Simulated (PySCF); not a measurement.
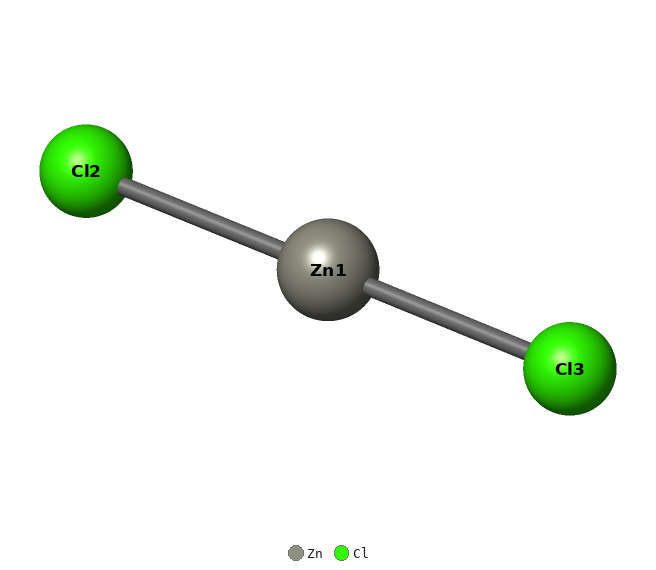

The geometry was computed by an optimisation with PBE0-D4/def2-TZVP. No frequency run is at hand to confirm it as a minimum.

Which atoms are bonded, and how long are the bonds?

| bond | length (Å) |
| --- | --- |
| Zn1–Cl2 | 2.084 |
| Zn1–Cl3 | 2.084 |

Timing: the PBE0-D4/def2-TZVP relaxation behind this (3 atoms in its input) needed 32 s (wall time) on 4 threads of Arm Neoverse V1. The host was shared with other jobs, which can slow a run.
